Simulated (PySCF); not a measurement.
**Pt: atomic calculation**

System: Pt, configuration 1s2 2s2 2p6 3s2 3p6 3d10 4s2 4p6 4d10 4f14 5s2 5p6 5d9 6s1, multiplicity 3.
Method: unrestricted PBE0, jorge-DZP-DKH, spin-free X2C-1e, Gaussian nucleus (PySCF).

### Input file
```python
from pyscf import gto, scf, dft, mp, cc
import basis_set_exchange as bse
mol = gto.M(atom="Pt 0 0 0", charge=0, spin=2, symmetry="D2h",
            basis=gto.basis.parse(bse.get_basis("jorge-DZP-DKH", elements=["Pt"], fmt="nwchem", header=False)),
            nucmod="G")
mf = dft.UKS(mol, xc="PBE0").sfx2c1e()
mf.irrep_nelec = {'Ag': (12, 10), 'B1g': (3, 3), 'B2g': (3, 3), 'B3g': (3, 3), 'Au': (1, 1), 'B1u': (6, 6), 'B2u': (6, 6), 'B3u': (6, 6)}
mf.kernel()
```

The script is an equivalent of what the driver set up; the driver started from orbitals of its own, so the log can be shorter than this script's would be, and it computed the properties (radii, ⟨L²⟩, response) afterwards. It also set what the script leaves out: ang = 26. It held the occupations shell by shell, which the script's counts by irreducible representation don't always enforce.

Hardware: 1 thread of Arm Neoverse V2, 23 GiB of memory available, shared host.

Launched within a batch (the task file carries these settings):
```bash
OMP_NUM_THREADS=1 python <driver script> TASK.json OUT
```

### Log (extracts)
```
damping factor = 0
level_shift factor = 0
DIIS = <class 'pyscf.scf.diis.CDIIS'>
diis_start_cycle = 1
diis_space = 10
diis_damp = 0
SCF conv_tol = 1e-09
SCF conv_tol_grad = None
number electrons alpha = 40  beta = 38
XC functionals = PBE0
    C. Adamo and V. Barone.,  J. Chem. Phys. 110, 6158 (1999)
    M. Ernzerhof and G. E. Scuseria.,  J. Chem. Phys. 110, 5029 (1999)
cycle= 1 E= -18386.248694619  delta_E= -0.0169  |g|= 0.0347  |ddm|= 0.491
cycle= 2 E= -18386.2496998455  delta_E= -0.00101  |g|= 0.0239  |ddm|= 0.248
cycle= 3 E= -18386.2490072169  delta_E= 0.000693  |g|= 0.0115  |ddm|= 0.237
cycle= 4 E= -18386.2485254306  delta_E= 0.000482  |g|= 0.00169  |ddm|= 0.108
cycle= 5 E= -18386.2485141444  delta_E= 1.13e-05  |g|= 0.00063  |ddm|= 0.0194
cycle= 6 E= -18386.2485126995  delta_E= 1.44e-06  |g|= 2e-05  |ddm|= 0.00533
cycle= 7 E= -18386.2485127003  delta_E= -7.42e-10  |g|= 6.38e-06  |ddm|= 0.000169
converged SCF energy = -18386.2485127003  <S^2> = 2.0026719  2S+1 = 3.0017808
```

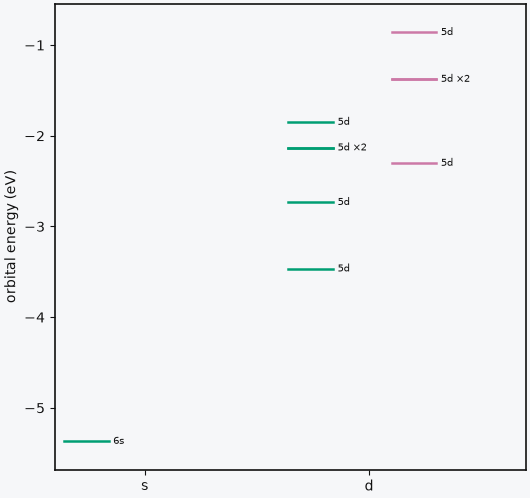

Fig. 1: Orbital energies of the mean field, from the top down to −5.37 eV, by angular momentum, α spin at the left of each column and β at the right; ×n counts the orbitals under one label. Empty levels that the record names by l alone aren't drawn. The highest filled orbital is 5d β at −0.859 eV, the lowest empty one s β at −2.15 eV.

### Outcome

| quantity | value |
| --- | --- |
| outcome | converged |
| total energy | −18386.2485 hartree |
| ⟨S²⟩ | 2.003 |
| ⟨L²⟩ | 6.02 |
| SCF iterations | 7 |

### What is odd here

This input holds a deliberate oddity: angular grid far too coarse. The program ran to the end. Its numbers are those of this setting; this run alone doesn't show how far the oddity moves them. The driver held the occupations shell by shell, and empty s levels lie below the filled 5d. The script shown fixes the counts by irreducible representation only, so by itself it can fall to another configuration.

Run time: the PySCF run behind this took 0.32 s (wall time) on one thread of Arm Neoverse V2. The machine was shared, so the time is rough. Work shared with other runs, such as the integrals, isn't counted.
